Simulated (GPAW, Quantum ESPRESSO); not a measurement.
# Sn K-edge XANES of SnO2 (Cassiterite, P4_2/mnm), part 2 of 4

Do two independent programs agree on the Sn K edge of SnO2 (Cassiterite, P4_2/mnm)? The same cell and functional are run with XSpectra and with GPAW.

Quantum ESPRESSO 7.5 and GPAW 26.7.0; core-hole supercells, plane-wave PAW PBE.

So far. Step 2 (The field without a hole (Quantum ESPRESSO)): The mesh shows a gap of 1.25 eV, so the hole is first treated in a charged cell, without the excited electron. Step 3 (Spectrum without a core hole, Sn atom 1 (Quantum …): Main maxima below 30 eV (height): 11.0 eV (1.39). A K edge sees empty p states on the absorber.

## 6. Supercell with FCH, Sn atom 1 (Quantum ESPRESSO)

Level of this step: plane-wave PAW DFT, PBE, scalar-relativistic, self-consistent field (Quantum ESPRESSO).

The holes are 5.7 Å apart. The excited electron is left out and a uniform background balances the charge.

scf.in

```
&control
   calculation='scf', prefix='x', pseudo_dir='../pp', outdir='tmp', tprnfor=.true.
/
&system
   ibrav=0, nat=12, ntyp=3, nbnd=56
   ecutwfc=48, ecutrho=360
   occupations='fixed'
   tot_charge=1
/
&electrons
   conv_thr=1.2e-07, electron_maxstep=120
   mixing_beta=0.5
/
ATOMIC_SPECIES
Sn0 1.0 Sn.pbe-dn-kjpaw-1sch.UPF
Sn 1.0 Sn.pbe-dn-kjpaw.UPF
O 1.0 O.pbe-n-kjpaw.UPF
CELL_PARAMETERS angstrom
  4.73800000 0.00000000 3.18650000
  0.00000000 4.73800000 3.18650000
  0.00000000 -4.73800000 3.18650000
ATOMIC_POSITIONS crystal
Sn0  0.50000000 0.25000000 0.75000000
Sn   0.50000000 0.75000000 0.25000000
Sn   0.00000000 0.00000000 0.00000000
Sn   0.00000000 0.50000000 0.50000000
O    0.80710000 0.94290000 0.75000000
O    0.80710000 0.44290000 0.25000000
O    0.69290000 0.00000000 0.30710000
O    0.69290000 0.50000000 0.80710000
O    0.19290000 0.55710000 0.75000000
O    0.19290000 0.05710000 0.25000000
O    0.30710000 0.00000000 0.69290000
O    0.30710000 0.50000000 0.19290000
K_POINTS automatic
4 4 4 0 0 0
```

Started as:

```
$ OMP_NUM_THREADS=1 mpirun --oversubscribe --bind-to none -np 4 pw.x -nk 4 -in scf.in > scf.out
```

Output:

```text
     [... banner and references ...]
[banner, memory and clock lines left out]
using ibrav=0 with symmetry is DISCOURAGED, use correct ibrav instead

     G-vector sticks info

     bravais-lattice index     =            0
     lattice parameter (alat)  =      10.7901  a.u.
     unit-cell volume          =     965.4519 (a.u.)^3
     number of atoms/cell      =           12
     number of atomic types    =            3
     number of electrons       =       104.00
     number of Kohn-Sham states=           56
     kinetic-energy cutoff     =      48.0000  Ry
     charge density cutoff     =     360.0000  Ry
     scf convergence threshold =      1.2E-07
     mixing beta               =       0.5000
     number of iterations used =            8  plain     mixing
     Exchange-correlation= SLA  PW   PBX  PBC
                           (   1   4   3   4   0   0   0)

     celldm(1)=  10.790059  celldm(2)=   0.000000  celldm(3)=   0.000000
     celldm(4)=   0.000000  celldm(5)=   0.000000  celldm(6)=   0.000000

     crystal axes: (cart. coord. in units of alat)
               a(1) = (   0.829794   0.000000   0.558070 )
               a(2) = (   0.000000   0.829794   0.558070 )
               a(3) = (   0.000000  -0.829794   0.558070 )

     reciprocal axes: (cart. coord. in units 2 pi/alat)
               b(1) = (  1.205119  0.000000 -0.000000 )
               b(2) = ( -0.602559  0.602559  0.895944 )
               b(3) = ( -0.602559 -0.602559  0.895944 )

     PseudoPot. #1 for Sn:     Pseudo is Projector augmented-wave + core cor, Zval = 15.0

     PseudoPot. #2 for Sn:     Pseudo is Projector augmented-wave + core cor, Zval = 14.0

     ../pp/O.pbe-n-kjpaw.UPF
[...]
iteration # 14     ecut=    48.00 Ry     beta= 0.50
     Davidson diagonalization with overlap
     ethr =  1.40E-09,  avg # of iterations =  5.2

     End of self-consistent calculation

          k = 0.0000 0.0000 0.0000 (  5369 PWs)   bands (ev):

   -19.5262 -19.5201 -19.4310 -19.4050 -19.3816 -11.0610 -11.0083 -10.6335
   -10.5502 -10.4638 -10.1445 -10.1304 -10.0874 -10.0391 -10.0012  -9.9638
    -9.9321  -9.9061  -9.9057  -9.9047  -9.3663  -7.6172  -7.5742  -7.5394
    -7.4164  -6.4668  -5.8221  -5.8209   0.3676   1.7020   1.8280   4.2713
     4.7580   5.2268   5.5627   5.6339   6.5962   6.7433   6.9028   7.0118
     7.1407   7.7020   7.7563   8.1127   8.5098   8.5730   8.7682   8.7803
     8.9076   8.9411   9.1711   9.7716  10.3001  13.8037  14.5260  15.6612

     [... bands of 17 further k-points ...]

     highest occupied, lowest unoccupied level (ev):     9.7716   10.3001

!    total energy              =   -2092.70839348 Ry
     total all-electron energy =    -48468.404100 Ry
     estimated scf accuracy    <       0.00000002 Ry

     The total energy is the sum of the following terms:
     one-electron contribution =    -258.03481526 Ry
     hartree contribution      =     215.28052718 Ry
     xc contribution           =    -254.72652213 Ry
     ewald contribution        =    -629.56787522 Ry
     one-center paw contrib.   =   -1165.65970804 Ry

     convergence has been achieved in  14 iterations

     Forces acting on atoms (cartesian axes, Ry/au):

     atom    1 type  1   force =     0.00000000    0.00000000    0.00000000
     atom    2 type  2   force =     0.00000000   -0.00000000   -0.00000000
     atom    3 type  2   force =     0.00000000    0.00000000    0.04157797
[...]
atom   11 type  3   force =     0.01206068    0.01206068    0.03820831
     atom   12 type  3   force =     0.01206068    0.01206068   -0.03820831

     Total force =     0.122642     Total SCF correction =     0.000191

     XML data file, charge density, pseudopotentials, collected wavefunctions
```

Run time: 3.3 min. Hardware: 4 MPI ranks of Intel Xeon at 2.50GHz (Skylake/Cascade Lake), shared host; peak memory 0.25 GiB; 11 min of CPU time.

Energy with the hole: -659446.232 eV, cores included.

## 7. Spectrum with FCH, Sn atom 1 (Quantum ESPRESSO)

The Lanczos recursion gives the spectrum without computing empty bands; each polarisation needs a run of its own on the full k mesh. xe0 is set between filled and empty states, and states below it are cut. The file of filecore holds the core orbital, taken from the hole-free data set.

xspectra.in

```
&input_xspectra
   calculation='xanes_dipole', edge='K'
   prefix='x', outdir='tmp', xiabs=1, xe0=10.0358
   xonly_plot=.false., x_save_file='xanes.sav'
   xniter=3000, xcheck_conv=20, xerror=0.005
   xcoordcrys=.false., xepsilon(1)=1, xepsilon(2)=0, xepsilon(3)=0
/
&plot
   xnepoint=501, xemin=-10, xemax=70, terminator=.true., cut_occ_states=.true.
   xgamma=0.4
/
&pseudos
   filecore='../Sn.wfc'
/
&cut_occ
   cut_desmooth=0.1, cut_stepl=0.05, cut_stepu=0.05, cut_ierror=1e-5
/
4 4 4 0 0 0
```

xspectra_1.in, as its differences from xspectra.in of step 7:

```diff
@@ -5,3 +5,3 @@
    xniter=3000, xcheck_conv=20, xerror=0.005
-   xcoordcrys=.false., xepsilon(1)=1, xepsilon(2)=0, xepsilon(3)=0
+   xcoordcrys=.false., xepsilon(1)=0, xepsilon(2)=0, xepsilon(3)=1
 /
```

Started as:

```
$ OMP_NUM_THREADS=1 mpirun --oversubscribe --bind-to none -np 4 xspectra.x -nk 4 -in xspectra.in > xspectra.out
```

Output:

```text
     [... banner and references ...]
Reading input_file

     calculation: xanes_dipole

     xepsilon  [cartesian coordinates]:   1.000000   0.000000   0.000000

     xonly_plot: FALSE
        => complete calculation: Lanczos + spectrum plot

     filecore (core-wavefunction file): ../Sn.wfc

     main plot parameters:
        cut_occ_states: TRUE
        gamma_mode:  constant
        -> using xgamma [eV]:  0.40
        xemin [eV]: -10.00
        xemax [eV]:  70.00
        xnepoint:  501
        xe0 [eV]:  10.035800 (energy zero read in input file)

     WARNING: variable ef_r is obsolete

                      Reading SCF save directory: x.save

     tmp/x.save/

     Exchange-correlation= PBE
                           (   1   4   3   4   0   0   0)

     G-vector sticks info

                           Getting the Fermi energy

     From SCF save directory:
        ehomo [eV]:    9.7716 (highest occupied level)
        elumo [eV]:   10.3001 (lowest occupied level)
        ef    [eV]:    9.7716

     -> ef (in eV) will be written in x_save_file

                           Energy zero of the spectrum

     -> ef will NOT be used as energy zero of the spectrum
       (because xe0 read in input file)

     G-vector sticks info

     bravais-lattice index     =            0
     lattice parameter (alat)  =      10.7901  a.u.
     unit-cell volume          =     965.4519 (a.u.)^3
     number of atoms/cell      =           12
     number of atomic types    =            3
     number of electrons       =       104.00
     number of Kohn-Sham states=           56
     kinetic-energy cutoff     =      48.0000  Ry
     charge density cutoff     =     360.0000  Ry
     Exchange-correlation= PBE
                           (   1   4   3   4   0   0   0)

     celldm(1)=  10.790059  celldm(2)=   0.000000  celldm(3)=   0.000000
     celldm(4)=   0.000000  celldm(5)=   0.000000  celldm(6)=   0.000000

     crystal axes: (cart. coord. in units of alat)
               a(1) = (   0.829794   0.000000   0.558070 )
               a(2) = (   0.000000   0.829794   0.558070 )
               a(3) = (   0.000000  -0.829794   0.558070 )

     reciprocal axes: (cart. coord. in units 2 pi/alat)
               b(1) = (  1.205119  0.000000 -0.000000 )
               b(2) = ( -0.602559  0.602559  0.895944 )
               b(3) = ( -0.602559 -0.602559  0.895944 )

     PseudoPot. #1 for Sn:     Pseudo is Projector augmented-wave + core cor, Zval = 15.0

     PseudoPot. #2 for Sn:     Pseudo is Projector augmented-wave + core cor, Zval = 14.0

     ../pp/O.pbe-n-kjpaw.UPF
     Pseudo is Projector augmented-wave + core cor, Zval =  6.0
     Shape of augmentation charge: PSQ
     Using radial grid of 1095 points,  4 beta functions with:
                l(1) =   0
                l(2) =   0
                l(3) =   1
                l(4) =   1
     Q(r) pseudized with 0 coefficients

     atomic species   valence    mass     pseudopotential
     Sn0              15.00     1.00000     Sn( 1.00)
     Sn               14.00     1.00000     Sn( 1.00)
     O                 6.00     1.00000     O ( 1.00)

      8 Sym. Ops., with inversion, found

   Cartesian axes

     site n.     atom                  positions (alat units)
         1        Sn0    tau(   1) = (   0.4148968  -0.4148968   0.8371055  )
         2        Sn     tau(   2) = (   0.4148968   0.4148968   0.8371055  )
         3        Sn     tau(   3) = (   0.0000000   0.0000000   0.0000000  )
         4        Sn     tau(   4) = (   0.0000000   0.0000000   0.5580704  )
         5        O      tau(   5) = (   0.6697264   0.1600672   1.3951759  )
         6        O      tau(   6) = (   0.6697264   0.1600672   0.8371055  )
         7        O      tau(   7) = (   0.5749640  -0.2548296   0.5580704  )
         8        O      tau(   8) = (   0.5749640  -0.2548296   1.1161407  )
         9        O      tau(   9) = (   0.1600672  -0.1600672   0.8371055  )
        10        O      tau(  10) = (   0.1600672  -0.1600672   0.2790352  )
[...]
k(    4) = (  -0.4519196  -0.4519196   0.6719583), wk =   0.0312500
        k(    5) = (  -0.1506399   0.1506399   0.2239861), wk =   0.0312500
[...]
k(   62) = (   0.3012797   0.3012797   0.8959444), wk =   0.0312500
        k(   63) = (   0.1506399   0.1506399   1.1199305), wk =   0.0312500
        k(   64) = (   0.0000000   0.0000000   1.3439165), wk =   0.0312500

     Dense  grid:   111317 G-vectors     FFT dimensions: (  72,  72,  72)

     Smooth grid:    43363 G-vectors     FFT dimensions: (  48,  48,  48)

     The potential is recalculated from file :
     tmp/x.save/charge-density

     Starting wfcs are   68 atomic wfcs
     Checking if some PAW data can be deallocated...

               Reading core wavefunction file for the absorbing atom

     ../Sn.wfc successfully read

                              Attributing the PAW radii
                     for the absorbing atom [units: Bohr radius]

        PAW proj 1: r_paw(l= 0)= 3.00  (1.5*r_cut)
        PAW proj 2: r_paw(l= 0)= 3.00  (1.5*r_cut)
        PAW proj 3: r_paw(l= 1)= 3.45  (1.5*r_cut)
        PAW proj 4: r_paw(l= 1)= 3.45  (1.5*r_cut)
        PAW proj 5: r_paw(l= 2)= 2.40  (1.5*r_cut)
        PAW proj 6: r_paw(l= 2)= 2.40  (1.5*r_cut)

        NB: The calculation will not necessary use all these r_paw values.
            - For a edge in the electric-dipole approximation,
              only the r_paw(l=1) values are used.
            - For a K edge in the electric-quadrupole approximation,
              only the r_paw(l=2) values are used.

            - For a L2 or L3 edge in the electric-quadrupole approximation,

              all projectors (s, p and d) are used.

                          Starting XANES calculation
                     in the electric dipole approximation

     Method of calculation based on the Lanczos recursion algorithm
        - STEP 1: Construction of a kpoint-dependent Lanczos basis,
          in which the Hamiltonian is tridiagonal (each 'iter'
          corresponds to the calculation of one more Lanczos vector)
        - STEP 2: Calculation of the cross-section as a continued fraction
          averaged over the k-points.

     ... Begin STEP 1 ...

        Radial transition matrix element(s) used in the calculation of the
        initial vector of the Lanczos basis (|tilde{phi}_abs> normalized)
        | For PAW proj. (l=1) #1: radial matrix element =   0.001143307
        | For PAW proj. (l=1) #2: radial matrix element =   0.002110185

NB: the    16 k-point are not all listed below because npool=  4
        |-------------------------------------------------------------
        ! k-point #     1:  ( 0.0000,  0.0000,  0.0000),  0.0312,   1
        |-------------------------------------------------------------
 okvan= T
        |   Norm of the initial Lanczos vector: 0.15574140E-02
        |   Estimated error at iter     20:   1.00665142
        |   Estimated error at iter     40:   0.28806752
        |   Estimated error at iter     60:   0.36174769
        |   Estimated error at iter     80:   0.27132017
        |   Estimated error at iter    100:   0.25722469
[...]
!   => CONVERGED at iter    400 with error=  0.00214080
        |-------------------------------------------------------------
        ! k-point #     2:  (-0.1506, -0.1506,  0.2240),  0.0312,   1
        |-------------------------------------------------------------
 okvan= T
        |   Norm of the initial Lanczos vector: 0.15574140E-02
[...]
!   => CONVERGED at iter    640 with error=  0.00434631
        |-------------------------------------------------------------
     [... 13 further k-points ...]
        ! k-point #    16:  (-0.9038,  0.0000,  1.3439),  0.0312,   1
        |-------------------------------------------------------------
 okvan= T
        |   Norm of the initial Lanczos vector: 0.15574129E-02
[...]
|   Estimated error at iter    560:   0.01522387
        |   Estimated error at iter    580:   0.01043364
        |   Estimated error at iter    600:   0.00652457
        !   => CONVERGED at iter    620 with error=  0.00429686

     Results of STEP 1 successfully written in x_save_file
     x_save_file name:
     ->  xanes.sav
     x_save_file version:  2

     ... End STEP 1 ...

     ... Begin STEP 2 ...

     The spectrum is calculated using the following parameters:
        xe0 [eV]:   10.0358
        the occupied states are elimintate from the spectrum
        xemin [eV]: -10.00
        xemax [eV]:  70.00
        xnepoint:  501
        constant broadening parameter [eV]:    0.400
        Core level energy [eV]: -0.2920E+05
         (from electron binding energy of neutral atoms in X-ray data booklet)

     Cross-section successfully written in xanes.dat

     ... End STEP 2 ...

                                END JOB XSpectra
```

It took 5.1 min on 4 MPI ranks; peak memory 0.19 GiB.

The Sn K spectrum, Sn atom 1, full core hole (charged cell) (energy from the lowest empty level; intensity scaled to a mean of 1 over the first 20 eV; folded afterwards to Lorentzian half width 4.25 eV; the points at xe0, where the cut of filled states can leave a spike, are interpolated; polarised curves are means over the symmetry-equivalent atoms):

```tsv
E (eV)	isotropic	ε ⊥ c	ε ∥ c
-2.0	0.28	0.30	0.26
-0.5	0.36	0.38	0.33
1.0	0.48	0.50	0.43
2.5	0.64	0.68	0.57
4.0	0.86	0.91	0.76
5.5	1.11	1.16	1.00
7.0	1.31	1.33	1.26
8.5	1.40	1.37	1.46
10.0	1.36	1.28	1.51
11.5	1.24	1.16	1.40
13.0	1.10	1.04	1.22
14.5	0.99	0.95	1.07
16.0	0.92	0.90	0.96
17.5	0.88	0.86	0.90
19.0	0.84	0.83	0.86
20.5	0.81	0.80	0.82
22.0	0.79	0.78	0.79
23.5	0.78	0.79	0.77
25.0	0.78	0.80	0.75
26.5	0.78	0.80	0.74
28.0	0.77	0.79	0.72
29.5	0.74	0.76	0.68
31.0	0.70	0.74	0.64
```

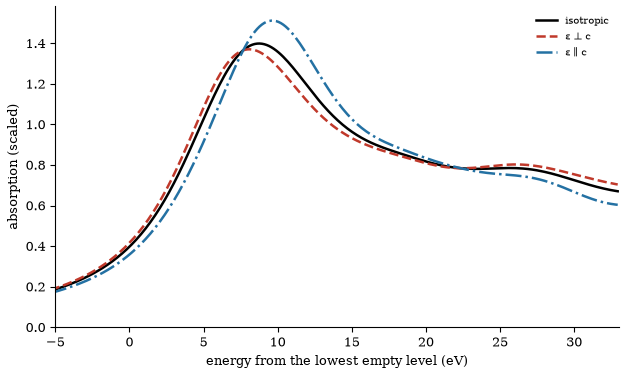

The Sn K edge, Sn atom 1, full core hole (charged cell): main maxima at 8.8 eV.

Main maxima below 30 eV (height): 8.8 eV (1.40). 

## 8. Supercell with XCH, Sn atom 1 (Quantum ESPRESSO)

The holes are 5.7 Å apart. The excited electron is kept in the cell, where it fills the lowest empty states and screens the hole.

Changed against the first core-hole run: core hole to XCH.

scf.in: that of step 6 with these lines changed.

```diff
@@ -4,6 +4,5 @@
 &system
-   ibrav=0, nat=12, ntyp=3, nbnd=56
+   ibrav=0, nat=12, ntyp=3, nbnd=65
    ecutwfc=48, ecutrho=360
-   occupations='fixed'
-   tot_charge=1
+   occupations='smearing', smearing='gaussian', degauss=0.003
 /
```

Started as:

```
$ OMP_NUM_THREADS=1 mpirun --oversubscribe --bind-to none -np 4 pw.x -nk 4 -in scf.in > scf.out
```

Output:

```text
     [... banner and references ...]
[banner, memory and clock lines left out]
using ibrav=0 with symmetry is DISCOURAGED, use correct ibrav instead

     G-vector sticks info

     bravais-lattice index     =            0
     lattice parameter (alat)  =      10.7901  a.u.
     unit-cell volume          =     965.4519 (a.u.)^3
     number of atoms/cell      =           12
     number of atomic types    =            3
     number of electrons       =       105.00
     number of Kohn-Sham states=           65
     kinetic-energy cutoff     =      48.0000  Ry
     charge density cutoff     =     360.0000  Ry
     scf convergence threshold =      1.2E-07
     mixing beta               =       0.5000
     number of iterations used =            8  plain     mixing
     Exchange-correlation= SLA  PW   PBX  PBC
                           (   1   4   3   4   0   0   0)

     celldm(1)=  10.790059  celldm(2)=   0.000000  celldm(3)=   0.000000
     celldm(4)=   0.000000  celldm(5)=   0.000000  celldm(6)=   0.000000

     crystal axes: (cart. coord. in units of alat)
               a(1) = (   0.829794   0.000000   0.558070 )
               a(2) = (   0.000000   0.829794   0.558070 )
               a(3) = (   0.000000  -0.829794   0.558070 )

     reciprocal axes: (cart. coord. in units 2 pi/alat)
               b(1) = (  1.205119  0.000000 -0.000000 )
               b(2) = ( -0.602559  0.602559  0.895944 )
               b(3) = ( -0.602559 -0.602559  0.895944 )

     PseudoPot. #1 for Sn:     Pseudo is Projector augmented-wave + core cor, Zval = 15.0

     PseudoPot. #2 for Sn:     Pseudo is Projector augmented-wave + core cor, Zval = 14.0

[...]
iteration # 11     ecut=    48.00 Ry     beta= 0.50
     Davidson diagonalization with overlap
     ethr =  7.06E-10,  avg # of iterations =  3.6

     End of self-consistent calculation

          k = 0.0000 0.0000 0.0000 (  5369 PWs)   bands (ev):

   -18.6860 -18.6797 -18.5876 -18.5433 -18.5385 -11.0589 -10.9939 -10.6446
   -10.5104 -10.4501 -10.1434 -10.1389 -10.1124 -10.0181 -10.0105  -9.9724
    -9.9546  -9.9474  -9.9094  -9.8975  -9.2929  -7.4761  -7.4485  -7.4110
[...]
8.9821   8.9969   9.0968   9.7849  10.4338  13.8874  14.5637  15.3152
    15.6522  16.0989  18.1369  18.7283  19.5496  20.0867  20.2286  20.8884
    20.9230

     [... bands of 17 further k-points ...]

     the Fermi energy is    13.2027 ev

!    total energy              =   -2091.80190635 Ry
     total all-electron energy =    -48467.497613 Ry
     estimated scf accuracy    <       0.00000007 Ry
     smearing contrib. (-TS)   =      -0.00029070 Ry
     internal energy E=F+TS    =   -2091.80161565 Ry

     The total energy is F=E-TS. E is the sum of the following terms:
     one-electron contribution =    -257.32655098 Ry
     hartree contribution      =     216.57463077 Ry
     xc contribution           =    -255.77709835 Ry
     ewald contribution        =    -629.56787522 Ry
     one-center paw contrib.   =   -1165.70472186 Ry

     convergence has been achieved in  11 iterations

     Forces acting on atoms (cartesian axes, Ry/au):

     atom    1 type  1   force =     0.00000000   -0.00000000   -0.00000000
     atom    2 type  2   force =     0.00000000    0.00000000   -0.00000000
     atom    3 type  2   force =     0.00000000   -0.00000000    0.01449385
[...]
atom   11 type  3   force =    -0.00974183   -0.00974183    0.00044940
     atom   12 type  3   force =    -0.00974183   -0.00974183   -0.00044940

     Total force =     0.051194     Total SCF correction =     0.000171

     XML data file, charge density, pseudopotentials, collected wavefunctions
```

Wall time 2.6 min (4 MPI ranks); peak memory 0.25 GiB.

Energy with the hole: -659433.899 eV, cores included.

## 9. Excitation energy, Sn atom 1 (Quantum ESPRESSO)

With the excited electron kept in the cell the system stays neutral, and the energy difference is an excitation energy by itself. In a small cell that electron takes up a good share of the lowest empty band, or all of one, which shifts the value from the true onset.

The total-energy difference is 29327.7 eV, raw.

[end of part 2 of 4]

[Banner, clock and machine lines of the logs are left out without a mark of their own.]

[Logs are printed without paths, hosts, clocks, repeated set-up lines and the standing remarks that a program may print on its own settings, such as how far it seeks lower states.]

[Hosts, paths, dates, database ids (printed as entryN), source tags and the programs' standing remarks are cut or masked in the printed files.]

[Lists of maxima count a maximum above −3 eV only where it reaches 4 % of the highest in the window and stands out from its surroundings by 2 % of it (1.5 % where it reaches 55 %); shoulders and weaker maxima are passed over, and of the rest the first, up to two pre-edge ones and the few strongest are named.]
